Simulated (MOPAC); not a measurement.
**Frequency calculation of CH7AlB2 (part 1 of 3)**

CH7AlB2, computed with PM7, closed shell, dispersion built in (MOPAC 23.2.5).

The geometry was optimised with PM7.

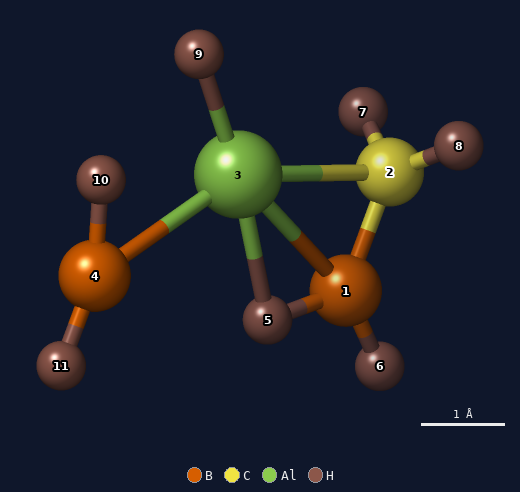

Figure 1. The input geometry (ball-and-stick view, seen at a tilt; atoms are numbered from 1 in the order of the input). Sticks mark near contacts. Bond lengths as drawn: Al–B 2.38 to 2.42 Å, Al–C 2.37 Å, Al–H 1.74 to 1.97 Å, B–C 1.53 Å, B–H 1.16 to 1.22 Å and C–H 1.10 Å.

The input (input.mop)
```
PM7 FORCE AUX(PRECISION=6) THREADS=1
frequencies of CH7AlB2
B[CH2][AlH][BH2]
B     -0.001052 1    -0.002440 1    -0.002184 1
C      1.526702 1    -0.001208 1     0.013028 1
Al     0.847198 1     2.268510 1    -0.012655 1
B     -0.914624 1     3.869346 1    -0.043162 1
H     -0.669653 1     1.014065 1    -0.017537 1
H     -0.711492 1    -0.938711 1    -0.001760 1
H      2.118232 1    -0.088450 1    -0.910885 1
H      2.100304 1    -0.073740 1     0.949385 1
H      2.037874 1     3.531159 1    -0.011085 1
H      0.195751 1     4.305762 1    -0.037229 1
H     -2.076073 1     3.870749 1    -0.053739 1
```

Machine: 1 thread of Arm Neoverse N1, 98 GiB of memory available, shared host.

Launch command:
```bash
mopac input.mop
```

The program's output
```
MOPAC v23.2.5
PM7 CALCULATION RESULTS

 *  PM7        - The PM7 Hamiltonian to be used
 *  FORCE      - FORCE CALCULATION SPECIFIED
 *  THREADS=1  - MULTI-THREADING NOT USED
 *  AUX        - OUTPUT AUXILIARY INFORMATION
PM7 FORCE AUX(PRECISION=6) THREADS=1
 frequencies of CH7AlB2
 B[CH2][AlH][BH2]
   ATOM   CHEMICAL          X               Y               Z
  NUMBER   SYMBOL      (ANGSTROMS)     (ANGSTROMS)     (ANGSTROMS)

     1       B         -0.00105200  *  -0.00244000  *  -0.00218400  *
     2       C          1.52670200  *  -0.00120800  *   0.01302800  *
     3      Al          0.84719800  *   2.26851000  *  -0.01265500  *
     4       B         -0.91462400  *   3.86934600  *  -0.04316200  *
     5       H         -0.66965300  *   1.01406500  *  -0.01753700  *
     6       H         -0.71149200  *  -0.93871100  *  -0.00176000  *
     7       H          2.11823200  *  -0.08845000  *  -0.91088500  *
     8       H          2.10030400  *  -0.07374000  *   0.94938500  *
     9       H          2.03787400  *   3.53115900  *  -0.01108500  *
    10       H          0.19575100  *   4.30576200  *  -0.03722900  *
    11       H         -2.07607300  *   3.87074900  *  -0.05373900  *

          CARTESIAN COORDINATES

    NO.       ATOM           X           Y           Z

     1         B         -0.0011     -0.0024     -0.0022
     2         C          1.5267     -0.0012      0.0130
     3        Al          0.8472      2.2685     -0.0127
     4         B         -0.9146      3.8693     -0.0432
     5         H         -0.6697      1.0141     -0.0175
     6         H         -0.7115     -0.9387     -0.0018
     7         H          2.1182     -0.0884     -0.9109
     8         H          2.1003     -0.0737      0.9494
     9         H          2.0379      3.5312     -0.0111
    10         H          0.1958      4.3058     -0.0372
    11         H         -2.0761      3.8707     -0.0537

           Empirical Formula: C H7 B2 Al  =    11 atoms

      MOLECULAR POINT GROUP   :   Cs

      RHF CALCULATION, NO. OF DOUBLY OCCUPIED LEVELS = 10

          HEAT OF FORMATION =     -56.026093 KCALS/MOLE

          CARTESIAN COORDINATE DERIVATIVES

   NUMBER  ATOM         X            Y            Z

     1       B      0.001298    -0.016060     0.000360
     2       C      0.003784     0.003621     0.002017
     3      Al     -0.004759    -0.007205     0.004266
     4       B     -0.003987    -0.008113    -0.000194
     5       H     -0.018097     0.006498    -0.002076
     6       H      0.009717     0.011783    -0.002313
     7       H     -0.012055     0.000609    -0.009812
     8       H      0.009252    -0.004617     0.010781
     9       H      0.010340     0.008575     0.002068
    10       H      0.003224     0.003835    -0.003051
    11       H      0.001281     0.001078    -0.002047

 DIPOLE           X         Y         Z       TOTAL
 POINT-CHG.    -3.888     0.963     0.000     4.005
 HYBRID        -0.220    -1.403     0.001     1.420
 SUM           -4.107    -0.440     0.001     4.131

          GRADIENT NORM =   0.04207

          TIME FOR SCF CALCULATION =    0.01

          TIME FOR DERIVATIVES     =    0.00

          MOLECULAR WEIGHT =   67.67

          ROTATIONAL CONSTANTS IN CM(-1)

          A =    0.40496894   B =    0.09692278   C =    0.07949202

           PRINCIPAL MOMENTS OF INERTIA IN UNITS OF 10**(-40)*GRAM-CM**2

          A =       69.1232   B =      288.8150   C =      352.1454

          ORIENTATION OF MOLECULE IN FORCE CALCULATION

    NO.       ATOM         X         Y         Z

     1          B      -0.5094   -1.6972   -0.0001
     2          C       1.0184   -1.6972   -0.0001
     3         Al       0.3405    0.5731   -0.0001
     4          B      -1.4202    2.1754    0.0003
     5          H      -1.1773   -0.6802   -0.0003
     6          H      -1.2206   -2.6330   -0.0004
     7          H       1.6006   -1.7772   -0.9305
     8          H       1.6012   -1.7780    0.9299
     9          H       1.5322    1.8348    0.0002
    10          H      -0.3095    2.6110   -0.0012
    11          H      -2.5817    2.1777    0.0013

    FIRST DERIVATIVES WILL BE USED IN THE CALCULATION OF SECOND DERIVATIVES

          ESTIMATED TIME TO COMPLETE CALCULATION =        1.03 SECONDS

    FOR POINT-GROUP Cs   THERE ARE   2 UNIQUE SYMMETRY FUNCTIONS.

 STEP:   1 TIME =     0.01 SECS, INTEGRAL =      0.01 TIME LEFT: 172799.98
 STEP:   2 TIME =     0.01 SECS, INTEGRAL =      0.02 TIME LEFT: 172799.97
 STEP:   3 TIME =     0.01 SECS, INTEGRAL =      0.02 TIME LEFT: 172799.96
 STEP:   4 TIME =     0.01 SECS, INTEGRAL =      0.04 TIME LEFT: 172799.95
 STEP:   5 TIME =     0.01 SECS, INTEGRAL =      0.04 TIME LEFT: 172799.94
 STEP:   6 TIME =     0.01 SECS, INTEGRAL =      0.05 TIME LEFT: 172799.93
 STEP:   7 TIME =     0.01 SECS, INTEGRAL =      0.06 TIME LEFT: 172799.93
 STEP:   8 TIME =     0.01 SECS, INTEGRAL =      0.07 TIME LEFT: 172799.92
 STEP:   9 TIME =     0.01 SECS, INTEGRAL =      0.07 TIME LEFT: 172799.91
 STEP:  10 TIME =     0.00 SECS, INTEGRAL =      0.08 TIME LEFT: 172799.91
 STEP:  11 TIME =     0.01 SECS, INTEGRAL =      0.09 TIME LEFT: 172799.90
 STEP:  12 TIME =     0.01 SECS, INTEGRAL =      0.10 TIME LEFT: 172799.89
 STEP:  13 TIME =     0.01 SECS, INTEGRAL =      0.11 TIME LEFT: 172799.88
 STEP:  14 TIME =     0.01 SECS, INTEGRAL =      0.11 TIME LEFT: 172799.87
 STEP:  15 TIME =     0.01 SECS, INTEGRAL =      0.12 TIME LEFT: 172799.86
 STEP:  16 TIME =     0.01 SECS, INTEGRAL =      0.13 TIME LEFT: 172799.86
 STEP:  17 TIME =     0.01 SECS, INTEGRAL =      0.14 TIME LEFT: 172799.85
 STEP:  18 TIME =     0.01 SECS, INTEGRAL =      0.14 TIME LEFT: 172799.84
 STEP:  19 TIME =     0.01 SECS, INTEGRAL =      0.15 TIME LEFT: 172799.83
 STEP:  20 TIME =     0.01 SECS, INTEGRAL =      0.16 TIME LEFT: 172799.82
 STEP:  21 TIME =     0.01 SECS, INTEGRAL =      0.17 TIME LEFT: 172799.82
 STEP:  22                       INTEGRAL =      0.17 TIME LEFT: 172799.82
 STEP:  23                       INTEGRAL =      0.17 TIME LEFT: 172799.82
 STEP:  24                       INTEGRAL =      0.17 TIME LEFT: 172799.82
 STEP:  25 TIME =     0.01 SECS, INTEGRAL =      0.18 TIME LEFT: 172799.80
 STEP:  26 TIME =     0.01 SECS, INTEGRAL =      0.19 TIME LEFT: 172799.80
 STEP:  27 TIME =     0.01 SECS, INTEGRAL =      0.20 TIME LEFT: 172799.79
 STEP:  28 TIME =     0.01 SECS, INTEGRAL =      0.20 TIME LEFT: 172799.78
 STEP:  29 TIME =     0.01 SECS, INTEGRAL =      0.21 TIME LEFT: 172799.77
 STEP:  30 TIME =     0.01 SECS, INTEGRAL =      0.22 TIME LEFT: 172799.77
 STEP:  31 TIME =     0.01 SECS, INTEGRAL =      0.23 TIME LEFT: 172799.76
 STEP:  32 TIME =     0.01 SECS, INTEGRAL =      0.23 TIME LEFT: 172799.75
 STEP:  33 TIME =     0.01 SECS, INTEGRAL =      0.24 TIME LEFT: 172799.74

(To convert to Hartree/Bohr^2, multiply by (10^(-21) x N x a0^2)/(4.184 x 627.51) =  0.0642)

           FORCE MATRIX IN MILLIDYNES/ANGSTROM

                  B  1       C  2      Al  3       B  4       H  5       H  6
 ------------------------------------------------------------------------------
     B    1   8.447265
     C    2   3.025716   8.518465
    Al    3   0.945085   1.460934   6.264436
     B    4   0.031852   0.080563   1.130899   7.588227
     H    5   3.001569   0.346166   0.840025   0.033159   3.469637
     H    6   3.569945   0.356433   0.078765   0.012154   0.150210   3.869193
     H    7   0.441161   3.428162   0.124679   0.018055   0.030041   0.046519
     H    8   0.441534   3.428197   0.125049   0.017918   0.030736   0.046170
     H    9   0.192820   0.047086   2.859832   0.115334   0.174899   0.026034
     H   10   0.034115   0.205785   0.388274   3.319412   0.040169   0.009462
     H   11   0.006504   0.015008   0.066043   3.829566   0.006438   0.002553

                  H  7       H  8       H  9       H 10       H 11
 ------------------------------------------------------------------
     H    7   3.922663
     H    8   0.450704   3.922663
     H    9   0.017809   0.017844   2.550353
     H   10   0.036862   0.036855   0.050400   3.457475
     H   11   0.002501   0.002269   0.020460   0.185610   3.922710

          HEAT OF FORMATION =     -56.026093 KCALS/MOLE

          ZERO POINT ENERGY      43.445 KCAL/MOL

         NOTE: SYSTEM IS NOT A GROUND STATE, THEREFORE ZERO POINT
         ENERGY IS NOT MEANINGFULL. ZERO POINT ENERGY PRINTED
         DOES NOT INCLUDE THE  1 IMAGINARY FREQUENCIES

           NORMAL COORDINATE ANALYSIS (Total motion = 1 Angstrom)

   Root No.       1         2         3         4         5         6         7         8

                 1 A"      1 A'      2 A"      3 A"      2 A'      3 A'      4 A"      4 A'

                 -86.9     167.8     209.6     269.0     374.8     441.5     451.1     493.2

           1   -0.0000    0.0364   -0.0000   -0.0000   -0.0273    0.0220    0.0000   -0.0191
           2    0.0000   -0.0599    0.0000    0.0000    0.0223    0.1043   -0.0000   -0.0407
           3   -0.0384   -0.0000   -0.0002   -0.0242   -0.0000   -0.0000    0.0385   -0.0000
           4    0.0000    0.0406    0.0000    0.0000   -0.0131    0.0346    0.0000   -0.0230
           5   -0.0000    0.0093   -0.0000   -0.0000    0.1047   -0.0202   -0.0000    0.0269
           6    0.0654   -0.0000    0.0200    0.0232    0.0000   -0.0000    0.0238   -0.0000
           7   -0.0000   -0.0569   -0.0000   -0.0000   -0.0199   -0.0148   -0.0000    0.0459
           8    0.0000   -0.0246    0.0000    0.0000   -0.0233   -0.0309    0.0000   -0.0016
           9   -0.0378    0.0000   -0.0316   -0.0040    0.0000    0.0000   -0.0161   -0.0000
          10    0.0000    0.0390    0.0000    0.0000    0.0762   -0.0187    0.0000   -0.0671
          11   -0.0000    0.1030   -0.0000   -0.0000   -0.0831   -0.0127   -0.0000   -0.0072
          12    0.0537    0.0000    0.0371    0.0083   -0.0000    0.0000    0.0078    0.0000
          13   -0.0000   -0.0059   -0.0000    0.0000   -0.0595   -0.0127   -0.0000    0.0159
          14    0.0000   -0.0842    0.0000   -0.0000    0.0014    0.0799    0.0000   -0.0190
          15   -0.1118   -0.0000   -0.1114    0.2657    0.0000    0.0000   -0.1086   -0.0000
          16   -0.0000    0.0885    0.0000   -0.0000    0.0588   -0.0175   -0.0000    0.0062
          17    0.0000   -0.0999   -0.0000    0.0000   -0.0433    0.1319    0.0000   -0.0582
          18   -0.0716   -0.0000    0.0608   -0.1375   -0.0000    0.0000   -0.1669   -0.0000
          19    0.0574    0.0437    0.0283    0.0282   -0.0150    0.0218   -0.0997   -0.0211
          20   -0.0001    0.0370   -0.1073    0.0721    0.1329   -0.0953    0.1864    0.0497
          21    0.0998   -0.0002    0.0512    0.0331   -0.0037    0.0017   -0.0695   -0.0016
          22   -0.0574    0.0437   -0.0283   -0.0282   -0.0150    0.0218    0.0997   -0.0211
          23    0.0000    0.0370    0.1073   -0.0721    0.1329   -0.0953   -0.1864    0.0497
          24    0.0998    0.0001    0.0512    0.0331    0.0037   -0.0017   -0.0695    0.0015
          25    0.0000   -0.0617    0.0000   -0.0000    0.0022   -0.0790    0.0000    0.0496
          26   -0.0000   -0.0248   -0.0000    0.0000   -0.0485    0.0054   -0.0000    0.0037
          27    0.0088    0.0000    0.0017   -0.2336    0.0000    0.0000    0.0751    0.0000
          28   -0.0000    0.0844    0.0000    0.0000    0.1150    0.0326    0.0000    0.0083
          29    0.0000   -0.0100   -0.0000   -0.0000   -0.1508   -0.1218   -0.0000   -0.1753
          30   -0.1684   -0.0000    0.3248    0.0881   -0.0000   -0.0000    0.0543    0.0000
          31    0.0000    0.0393   -0.0000   -0.0000    0.0777   -0.0179   -0.0000   -0.0664
          32   -0.0000    0.2290    0.0000    0.0000    0.0021    0.1809    0.0000    0.3840
          33    0.2138    0.0000   -0.1679   -0.0469   -0.0000    0.0000   -0.0641    0.0000

   Root No.       9        10        11        12        13        14        15        16

                 5 A'      5 A"      6 A'      6 A"      7 A'      7 A"      8 A"      8 A'

                 549.3     610.0     678.8     689.7     725.1     738.0     743.2     885.1

           1    0.0133   -0.0000   -0.0090    0.0000    0.0182   -0.0000   -0.0000    0.0007
           2   -0.0362    0.0000    0.0184   -0.0000   -0.0233    0.0000    0.0000    0.0178
           3   -0.0000   -0.0217    0.0000    0.0448   -0.0000   -0.0344   -0.0187    0.0000
           4   -0.0098    0.0000    0.0017   -0.0000    0.0207    0.0000    0.0000   -0.0036
           5   -0.0415    0.0000   -0.0206    0.0000   -0.0117   -0.0000   -0.0000   -0.0120
           6   -0.0000   -0.0043   -0.0000   -0.0302   -0.0000    0.0305    0.0194    0.0000
           7   -0.0155   -0.0000   -0.0134   -0.0000   -0.0248   -0.0000   -0.0000   -0.0011
           8    0.0481    0.0000    0.0316    0.0000    0.0236    0.0000    0.0000   -0.0123
           9    0.0000   -0.0103    0.0000   -0.0195    0.0000   -0.0109   -0.0054    0.0000
          10    0.0496   -0.0000    0.0065   -0.0000    0.0055    0.0000   -0.0000    0.0174
          11   -0.0618   -0.0000   -0.0228   -0.0000   -0.0272    0.0000    0.0000   -0.0425
          12   -0.0000    0.0085   -0.0000   -0.0024   -0.0000    0.0188   -0.0548   -0.0000
          13    0.0430    0.0000   -0.0345    0.0000    0.0493    0.0000    0.0000   -0.0296
          14   -0.0133   -0.0000   -0.0075   -0.0000    0.0060   -0.0000   -0.0000   -0.0065
          15   -0.0000    0.0585    0.0000    0.1736   -0.0000    0.1812    0.0648    0.0000
          16   -0.0766    0.0000    0.2603   -0.0000   -0.2313    0.0000    0.0000    0.0452
          17    0.0331   -0.0000   -0.1931    0.0000    0.1711   -0.0000   -0.0000   -0.0179
          18    0.0000    0.2944   -0.0000   -0.1591    0.0000    0.0492    0.0532   -0.0000
          19   -0.0014    0.0974   -0.0187    0.1264    0.0344   -0.1381   -0.0646    0.0094
          20   -0.0434    0.1998   -0.1278   -0.0260    0.0310   -0.0640    0.0125    0.0844
          21    0.0051    0.0377    0.0015    0.0645    0.0057   -0.0600   -0.0287   -0.0061
          22   -0.0014   -0.0974   -0.0187   -0.1264    0.0344    0.1381    0.0646    0.0094
          23   -0.0434   -0.1998   -0.1278    0.0260    0.0310    0.0640   -0.0125    0.0844
          24   -0.0051    0.0377   -0.0015    0.0645   -0.0057   -0.0601   -0.0287    0.0061
          25   -0.2191    0.0000    0.1531    0.0000    0.2610    0.0000    0.0000    0.0069
          26    0.2432   -0.0000   -0.1143   -0.0000   -0.2295   -0.0000   -0.0000   -0.0129
          27    0.0000    0.0908   -0.0000    0.2474   -0.0000    0.1666    0.0799    0.0000
          28    0.0598   -0.0000    0.0154    0.0000    0.0092   -0.0000    0.0000   -0.1820
          29   -0.0666   -0.0000   -0.0349   -0.0000   -0.0320    0.0000   -0.0000    0.3910
          30   -0.0000    0.0044   -0.0000    0.0139   -0.0000   -0.0758    0.2433    0.0000
          31    0.0524   -0.0000    0.0074    0.0000    0.0067   -0.0000    0.0000    0.0186
          32    0.1472   -0.0000    0.0533   -0.0000    0.0730    0.0000   -0.0000    0.2155
          33    0.0000   -0.0563    0.0000    0.0207   -0.0000   -0.1053    0.3170   -0.0000

   Root No.      17        18        19        20        21        22        23        24

                 9 A'     10 A'     11 A'     12 A'     13 A'     14 A'     15 A'      9 A"

                1029.1    1067.8    1244.9    1321.7    2117.6    2457.4    2483.6    2619.2
```

The MOPAC run behind this (11 atoms in its input) took 0.3 s of wall time on one thread of Arm Neoverse N1. The machine was shared with other jobs, which can slow a run.
